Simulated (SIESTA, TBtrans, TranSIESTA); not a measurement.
# Transport through Si chain with one bond drawn out by 0.5 Å, part 2 of 5

Aim: the current through Si chain with one bond drawn out by 0.5 Å as the bias grows, with the potential solved under bias. The current runs along the third cell vector; the first and last atoms are layers of the leads.

SIESTA 5.4.2, TranSIESTA 5.4.2 and TBtrans 5.4.2; PBE, numerical atomic orbitals (DZP), PseudoDojo norm-conserving files converted to PSML; Green functions with half-infinite leads (the session's first sound run).

So far. Step 2 (One principal layer of the lead): SIESTA lists orbital radii in bohr. The longest on the lead's atoms, 6.84 bohr, is 3.62 Å, so two such orbitals overlap up to 7.24 Å; the nearest atoms of layers two apart are 11.00 Å apart. The projectors of the pseudopotentials let the Hamiltonian reach a little farther than the overlap. Step 3 (Self-consistent junction, 0 V): The open region is not held to a fixed charge; it ends 0.0054 electron under neutrality, which is small.

## (4) Transmission at zero bias

This step: PBE, numerical atomic orbitals (DZP), PseudoDojo norm-conserving files converted to PSML; open system by non-equilibrium Green functions (TBtrans 5.4.2).

With the Hamiltonian fixed, the transmission follows on an energy grid along the real axis; no further self-consistency is needed.

TBT.fdf

```
TS.Voltage 0 eV
%block TBT.k
  1 0 0 0.0
  0 1 0 0.0
  0 0 1 0.0
%endblock TBT.k
%block TBT.Contour.line
  from -2.0125 eV to 2.0125 eV
  delta 0.025 eV
  method mid-rule
%endblock TBT.Contour.line
TBT.T.Bulk true
TBT.DOS.Gf true
TBT.T.Eig 3
TBT.Elecs.Eta 0.0001 eV
TBT.DOS.A true
TBT.Current.Orb true
%include DEV.fdf
```

Launch:

```console
OMP_NUM_THREADS=1 mpirun -n 2 tbtrans TBT.fdf > main.tbt0.out
```

What it wrote:

```text
[set-up: chosen lines alone; mixer, timer, moment and ruler lines and repeats of a warning are left out throughout]
                           *  WELCOME TO TBtrans  *
reinit: Reading from file TBT.fdf
reinit: System Label: DEV
tbt: Number of transport k-points = 1
tbt: Electronic temperature (reference)             =  300.0000 K
tbt: No applied bias
tbt:           >> Electrodes <<
tbt: >> Left
tbt:   Chemical shift                               =    0.000000 eV
tbt:   Electronic temperature                       =  300.000000 K
tbt:   Electrode self-energy imaginary Eta          =  0.1000E-03 eV
tbt: >> Right
tbt:   Chemical shift                               =    0.000000 eV
tbt:   Electronic temperature                       =  300.000000 K
tbt:   Electrode self-energy imaginary Eta          =  0.1000E-03 eV
ts:              >> TBtrans contour <<
 Left principal cell is perfect!
 Right principal cell is perfect!
Region (4): [A]-device
  [ 5 -- 8 ]
  [ 1 -- 4 ]
  [ 5 -- 7 ]
  [ 9 -- 12 ]
  [ 6 -- 8 ]
Region (2): [TRI] device region
tbt: [memory] sum of electrode and sparse: 625.641 kB
tbt: Estimated file size of DEV.TBT.nc: 1.677 MB
[...]
Currents (ensure entire Fermi function window):
Left -> Right, V [V] / I [A]:  0.00000     V /  0.00000     A
Left -> Right, V [V] / P [W]:  0.00000     V /  0.00000     W
```

The job ended after 1.9 s (2 MPI ranks of Arm Neoverse V1, shared host; peak memory 0.18 GiB).

Numbers from this step:

* transmission at the Fermi level: 2.092
* open channels of the lead: 2.999
* conductance: 2.090 G₀
* thermopower: -0.8191 μV/K

One spin; set to 0 where a lead has no channel. The transmission by energy, zero at the Fermi level:

```
energy (eV)  transmission
     -2.000             0
     -1.800             0
     -1.600             0
     -1.400             0
     -1.200         0.135
     -1.000         0.474
     -0.800          1.17
     -0.600          1.63
     -0.400          1.89
     -0.200          2.02
      0.000          2.09
      0.200          2.12
      0.400          2.13
      0.600          2.13
      0.800          2.13
      1.000          2.13
      1.200          2.13
      1.400          2.13
      1.600          2.14
      1.800          2.15
      2.000          2.17
```

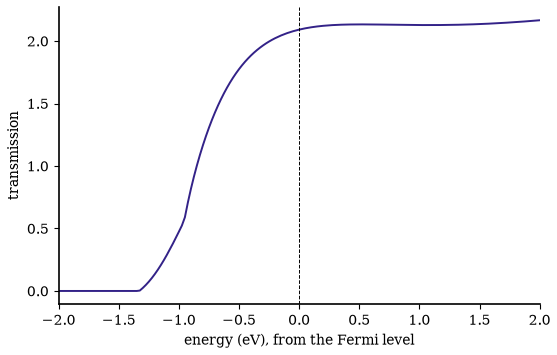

Transmission against energy.

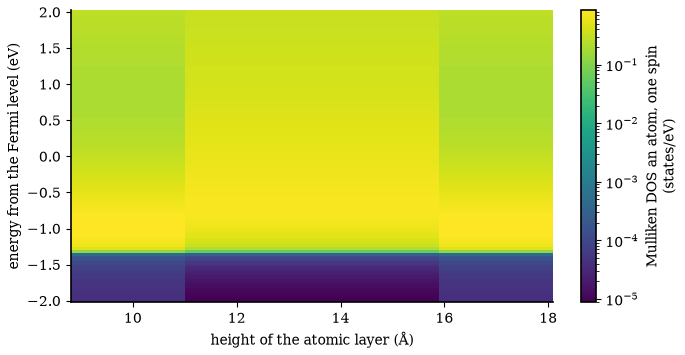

Mulliken DOS an atom, one spin over height of the atomic layer and energy from the Fermi level.

One spin. The open channels of the lead by energy, zero at the Fermi level:

```
energy (eV)  open channels of the lead
     -1.400                     1.0e-7
     -1.200                       2.00
     -1.000                       2.00
     -0.800                       3.00
     -0.600                       3.00
     -0.400                       3.00
     -0.200                       3.00
      0.000                       3.00
      0.200                       3.00
      0.400                       3.00
      0.600                       3.00
      0.800                       3.00
      1.000                       3.00
      1.200                       3.00
      1.400                       3.00
      1.600                       3.00
      1.800                       3.00
      2.000                       3.00
```

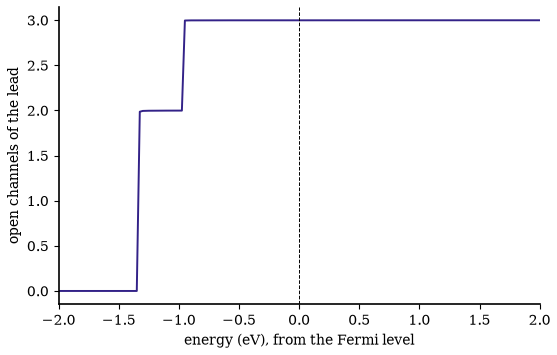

Open channels of the lead, plotted against energy.

One spin; device region. Table of density of states, device by energy, zero at the Fermi level; read off at these points:

```
energy (eV)  density of states, device (states/eV)
     -1.500                                 2.8e-4
     -1.250                                   1.63
     -1.000                                   2.89
     -0.875                                   3.12
     -0.750                                   3.01
     -0.500                                   2.53
     -0.250                                   2.08
      0.000                                   1.76
      0.250                                   1.53
      0.500                                   1.37
      0.750                                   1.27
      1.000                                   1.21
      1.250                                   1.17
      1.500                                   1.16
      1.750                                   1.16
      2.000                                   1.17
```

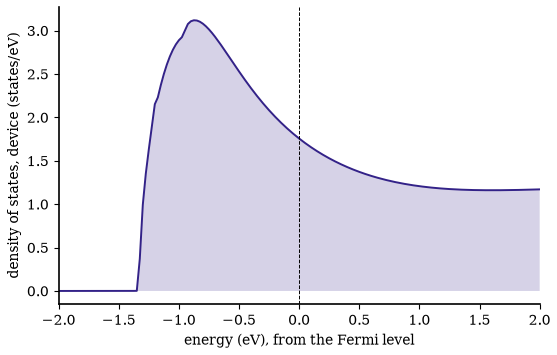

Density of states, device against energy.

Eigenchannel transmission against energy, zero at the Fermi level:

```
energy (eV)  channel 1  channel 2  channel 3
     -1.400     4.1e-8    7.7e-10    7.7e-10
     -1.200     0.0675     0.0675     2.8e-5
     -1.000      0.237      0.237     2.9e-7
     -0.800      0.430      0.430      0.305
     -0.600      0.579      0.579      0.469
     -0.400      0.666      0.666      0.552
     -0.200      0.710      0.710      0.603
      0.000      0.727      0.727      0.637
      0.200      0.730      0.730      0.662
      0.400      0.726      0.726      0.680
      0.600      0.719      0.719      0.695
      0.800      0.711      0.711      0.708
      1.000      0.718      0.705      0.705
      1.200      0.728      0.700      0.700
      1.400      0.736      0.698      0.698
      1.600      0.743      0.698      0.698
      1.800      0.750      0.701      0.701
      2.000      0.757      0.705      0.705
```

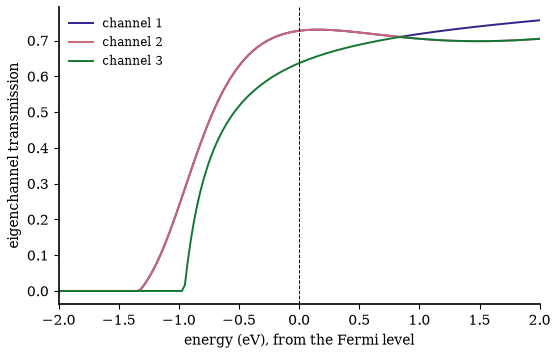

Eigenchannel transmission against energy.

The conductance is 2.09 G0. The largest eigenchannels at the Fermi level pass 0.73, 0.73 and 0.64. By hand: With G0 = 2e²/h = 77.48 µS, G = 2.09 × 77.48 µS = 162 µS, a resistance of 6.17 kΩ. Mott's formula S = −(π²k²T/3e) d ln T/dE has the factor 7.33 µV/K × eV at 300 K; T(−0.05 eV) = 2.079 and T(+0.05 eV) = 2.102 give a slope of 0.110 per eV and S ≈ -0.807 µV/K, against -0.819 from the full integral. The shot noise follows from the channels: F = ΣT(1 − T)/ΣT = 0.628 / 2.09 = 0.30.

## (5) The open system under bias, case first run, bias 0.1 V

This step: PBE, numerical atomic orbitals (DZP), PseudoDojo norm-conserving files converted to PSML; open system by non-equilibrium Green functions (TranSIESTA 5.4.2).

The lower lead's level is set to +0.05 eV and the upper one's to -0.05 eV. The run starts from the density of the voltage before, since a large jump in bias often fails to converge.

DEV.fdf

```
SystemLabel DEV
NumberOfAtoms 12
NumberOfSpecies 1
%block ChemicalSpeciesLabel
  1 14 Si
%endblock ChemicalSpeciesLabel
LatticeConstant 1.0 Ang
%block LatticeVectors
  9.000000 0.000000 0.000000
  0.000000 9.000000 0.000000
  0.000000 0.000000 26.900000
%endblock LatticeVectors
AtomicCoordinatesFormat Ang
%block AtomicCoordinatesAndAtomicSpecies
  4.500000 4.500000 1.100000 1
  4.500000 4.500000 3.300000 1
  4.500000 4.500000 5.500000 1
  4.500000 4.500000 7.700000 1
  4.500000 4.500000 9.900000 1
  4.500000 4.500000 12.100000 1
  4.500000 4.500000 14.800000 1
  4.500000 4.500000 17.000000 1
  4.500000 4.500000 19.200000 1
  4.500000 4.500000 21.400000 1
  4.500000 4.500000 23.600000 1
  4.500000 4.500000 25.800000 1
%endblock AtomicCoordinatesAndAtomicSpecies
XC.Functional GGA
XC.Authors PBE
PAO.BasisSize DZP
PAO.EnergyShift 0.01 Ry
PAO.SplitNorm 0.15
Mesh.Cutoff 250 Ry
ElectronicTemperature 300 K
Spin non-polarized
MaxSCFIterations 120
SCF.MustConverge true
SCF.DM.Tolerance 0.002
SCF.H.Tolerance 0.03 eV
TS.SCF.DM.Tolerance 0.0001
TS.SCF.H.Tolerance 3.675e-04 Ry
SCF.Mixer.Method Pulay
SCF.Mixer.Weight 0.1
SCF.Mixer.History 4
WriteMullikenPop 1
%block kgrid.MonkhorstPack
  1 0 0 0.0
  0 1 0 0.0
  0 0 6 0.0
%endblock kgrid.MonkhorstPack
%block TS.Elecs
  Left
  Right
%endblock TS.Elecs
%block TS.Elec.Left
  HS ELEC.TSHS
  DM-init bulk
  chemical-potential Left
  semi-inf-direction -A3
  electrode-position 1
  bulk true
  Eta 0.0001 eV
  Out-of-core true
  tbt.Out-of-core false
%endblock TS.Elec.Left
%block TS.Elec.Right
  HS ELEC.TSHS
  DM-init bulk
  chemical-potential Right
  semi-inf-direction +A3
  electrode-position end -1
  bulk true
  Eta 0.0001 eV
  Out-of-core true
  tbt.Out-of-core false
%endblock TS.Elec.Right
%block TS.ChemPots
  Left
  Right
%endblock TS.ChemPots
%block TS.ChemPot.Left
  mu V/2
  contour.eq
    begin
      C-Left
      T-Left
    end
%endblock TS.ChemPot.Left
%block TS.Contour.C-Left
  part circle
  from -30.0 eV + V/2 to -10 kT + V/2
  points 25
  method g-legendre
%endblock TS.Contour.C-Left
%block TS.Contour.T-Left
  part tail
  from prev to inf
  points 10
  method g-fermi
%endblock TS.Contour.T-Left
%block TS.ChemPot.Right
  mu -V/2
  contour.eq
    begin
      C-Right
      T-Right
    end
%endblock TS.ChemPot.Right
%block TS.Contour.C-Right
  part circle
  from -30.0 eV - V/2 to -10 kT - V/2
  points 25
  method g-legendre
%endblock TS.Contour.C-Right
%block TS.Contour.T-Right
  part tail
  from prev to inf
  points 10
  method g-fermi
%endblock TS.Contour.T-Right
TS.Elecs.Neglect.Principal true
TS.Contours.Eq.Pole 2.5 eV
%block TS.Contours.nEq
  neq
%endblock TS.Contours.nEq
%block TS.Contour.nEq.neq
  part line
  from -|V|/2 - 5 kT to |V|/2 + 5 kT
  delta 0.02 eV
  method mid-rule
%endblock TS.Contour.nEq.neq
SaveElectrostaticPotential true
DM.UseSaveDM true
SolutionMethod transiesta
TS.Voltage 0.1 eV
TS.SCF.dQ.Converge false
TS.Contours.nEq.Eta 0.005 eV
```

Launch:

```console
OMP_NUM_THREADS=1 mpirun -n 2 siesta DEV.fdf > main.scf0.1.out
```

What it wrote:

```text
[set-up: chosen lines alone; mixer, timer, moment and ruler lines and repeats of a warning are left out throughout]
                           *  WELCOME TO SIESTA  *
reinit: Reading from file DEV.fdf
reinit: System Label: DEV
# WARNING: This information might be incomplete!
siesta: System type = chain
initatomlists: Number of atoms, orbitals, and projectors:     12   156   216
redata: Spin configuration                          = none
redata: Mesh Cutoff                                 =   250.0000 Ry
redata: Max. number of SCF Iter                     =      120
Total number of electrons:    48.000000
siesta: k-grid: Number of k-points = 4
ts: Voltage                                         =    0.1000 Volts
ts: Electronic temperature                          =  300.000000 K
ts: Solution method                                 =    BTD
ts:           >> Electrodes <<
ts: >> Left
ts:   Semi-infinite direction for electrode         = negative wrt. E3
ts:   Chemical shift                                =    0.050000 eV
ts:   Electronic temperature                        =  300.000000 K
ts:   Bulk H, S in electrode region                 =    T
ts: >> Right
ts:   Semi-infinite direction for electrode         = positive wrt. E3
ts:   Chemical shift                                =   -0.050000 eV
ts:   Electronic temperature                        =  300.000000 K
ts:   Bulk H, S in electrode region                 =    T
ts:            >> Residual contour <<
ts:    Number of poles                              =   16
ts:    Number of poles                              =   16
ts:          >> Equilibrium contour <<
ts:         >> non-Equilibrium contour <<
 Left principal cell is perfect!
 Right principal cell is perfect!
Attempting to read DM, EDM from TSDE file... Succeeded...
                     *  WELCOME TO TRANSIESTA  *
InitMesh: MESH = 90 x 90 x 256 = 2073600
InitMesh: Mesh cutoff (required, used) =   250.000   250.310 Ry
[...]
transiesta: Charge distribution, target =     48.00000
Total charge                  [Q]  :     47.99478
Device                        [D]  :     14.66135
Left                          [E1] :    14.63676
Left                 / device [C1] :     1.34834
Right                         [E2] :    14.63676
Right                / device [C2] :     1.34834
Other                         [O]  :      1.36324
Excess charge                [dQ]  : -5.21518E-03
ts-q:         D        E1        C1        E2        C2         dQ
ts-q:    14.656    14.637     1.359    14.637     1.333 -0.155E-01
[...]
iscf     Eharris(eV)        E_KS(eV)     FreeEng(eV)     dDmax    Ef(eV) dHmax(eV)
ts-scf:    1    -1786.566837    -1786.694361    -1786.694361  0.028553 -4.764534  0.466718
ts-q:    14.679    14.637     1.333    14.637     1.368  0.163E-01
ts-scf:    2    -1787.129987    -1786.945006    -1786.945006  0.041059 -4.764534  0.587494
ts-q:    14.655    14.637     1.346    14.637     1.349 -0.132E-01
ts-scf:    3    -1786.520515    -1786.745346    -1786.745346  0.021569 -4.764534  0.068738
ts-q:    14.663    14.637     1.346    14.637     1.350 -0.364E-02
ts-scf:    4    -1786.880765    -1786.812841    -1786.812841  0.001307 -4.764534  0.029270
ts-q:    14.661    14.637     1.344    14.637     1.352 -0.673E-02
ts-scf:    5    -1786.755318    -1786.784212    -1786.784212  0.003132 -4.764534  0.011086
ts-q:    14.661    14.637     1.344    14.637     1.352 -0.560E-02
ts-scf:    6    -1786.811789    -1786.797963    -1786.797963  0.000824 -4.764534  0.003977
ts-q:    14.661    14.637     1.344    14.637     1.352 -0.554E-02
ts-scf:    7    -1786.796471    -1786.797218    -1786.797218  0.000082 -4.764534  0.001639
SCF Convergence by DM+H criterion
max |DM_out - DM_in|         :     0.0000821166
max |H_out - H_in|      (eV) :     0.0016385096
     Q(TS) - Q(dev)          :    -0.0055354451
SCF cycle converged after 7 iterations
[...]
siesta: E_KS(eV) =            -1352.5801
[...]
Max    0.875166    constrained
[...]
Max    0.875166    constrained
[...]
transiesta: Charge distribution, target =     48.00000
Total charge                  [Q]  :     47.99446
Device                        [D]  :     14.66149
Left                          [E1] :    14.63676
Left                 / device [C1] :     1.34398
Right                         [E2] :    14.63676
Right                / device [C2] :     1.35224
Other                         [O]  :      1.36324
Excess charge                [dQ]  : -5.53545E-03
[...]
siesta: Final energy (eV):
siesta:  Band Struct. =    -417.041305
siesta:       Kinetic =     466.620342
siesta:       Hartree =     966.943629
siesta:         Edftu =       0.000000
siesta:       Eso     =       0.000000
siesta:    Ext. field =       0.000000
siesta:         Exch. =    -423.417730
siesta:         Corr. =     -53.253736
siesta:     Bulk bias =       0.000000
siesta:   Exch.-corr. =    -476.671466
siesta:  Ion-electron =   -2328.104346
siesta:       Ion-ion =      18.631743
siesta:       Ekinion =       0.000000
siesta: D3 dispersion =       0.000000
siesta:         Total =   -1352.580098
ts:         E-dN  =       0.001557
ts:     Band Stru =    -152.077531
ts:       Kinetic =     162.358843
ts:      Ion-elec =   -2458.059968
ts:         Total =   -1786.797218
siesta:         Fermi =      -4.764534
siesta: Atomic forces (eV/Ang):
siesta:      1    0.000000    0.000000   -0.057608
siesta:      2   -0.000000   -0.000000    0.012669
siesta:      3   -0.000000   -0.000000    0.009922
siesta:      4   -0.000000    0.000000    0.028893
siesta:      5    0.000000    0.000000   -0.006723
siesta:      6    0.000000   -0.000000    0.799087
siesta:      7   -0.000000   -0.000000   -0.875166
siesta:      8   -0.000000   -0.000000   -0.034113
siesta:      9    0.000000    0.000000    0.188469
siesta:     10    0.000000   -0.000000   -0.015883
siesta:     11    0.000000    0.000000   -0.003795
siesta:     12   -0.000000    0.000000   -0.064645
siesta: ----------------------------------------
siesta:    Tot    0.000000   -0.000000   -0.018892
[...]
WARNING: BASIS_ENTHALPY and BASIS_HARRIS_ENTHALPY files are deprecated. They will be removed in future releases.
[...]
Mulliken Atomic Populations:
Atom #   charge [q] valence [e]  Species
     1    -0.000000    4.000000  Si
     2    -0.000000    4.000000  Si
     3     0.000174    3.999826  Si
     4     0.009458    3.990542  Si
     5    -0.003095    4.003095  Si
     6    -0.006568    4.006568  Si
     7    -0.000524    4.000524  Si
     8     0.000590    3.999410  Si
     9     0.005352    3.994648  Si
    10     0.000150    3.999850  Si
    11    -0.000001    4.000001  Si
    12     0.000000    4.000000  Si
--------------------
 Total     0.005535
[...]
dhscf: Vacuum level (max, mean) =    0.006668   -0.059676 eV
[...]
Job completed
Job completed
```

Elapsed: 13 s, on 2 MPI ranks; peak memory 0.57 GiB.

This step gave:

- excess charge of the open region: -0.00554 e

The potential energy less that at 0 V, bias 0.1 V oscillates, so the rows of the table below give means over windows of 2 Å about each position, cut where the curve ends. Its maxima inside the range that stand out by 2 % of the span (Å: eV): 8.1: 0.0522, 11.2: 0.0241, 17.0: -0.00464, 21.3: -0.0401. Its minima: 5.7: 0.0394, 9.9: 0.00272, 15.7: -0.0253, 18.8: -0.0529.

Electrostatic, mean over the points within 1.5 Å of the atoms' projections. The potential energy less that at 0 V, bias 0.1 V by z; means over each step:

```
z (Å)  potential energy less that at 0 V, bias 0.1 V (eV)
    0                                              0.0488
    2                                              0.0453
    4                                              0.0412
    6                                              0.0404
    8                                              0.0465
   10                                              0.0127
   12                                              0.0213
   14                                             -0.0129
   16                                             -0.0190
   18                                             -0.0319
   20                                             -0.0448
   22                                             -0.0406
   24                                             -0.0438
   26                                             -0.0480
```

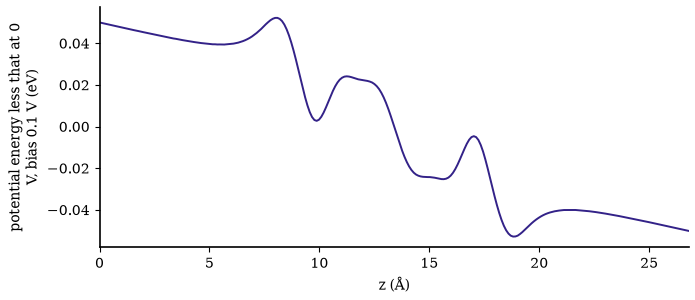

Potential energy less that at 0 V, bias 0.1 V, plotted against z.

The open region is not held to a fixed charge; it ends 0.0055 electron under neutrality, which is small. Over a third of the bias falls in the electrode layers or within 2 Å of them; a longer scattering region was not tried.

(Part 2 of 5 ends here.)

[Logs are printed without paths, hosts, clocks, repeated set-up lines and the standing remarks that a program may print on its own settings, such as how far it seeks lower states.]

[Hosts, paths, dates, database ids (printed as entryN), source tags and the programs' standing remarks are cut or masked in the printed files.]

[The hand estimate by Mott's formula is printed only where it lies within 25 % of the full integral.]
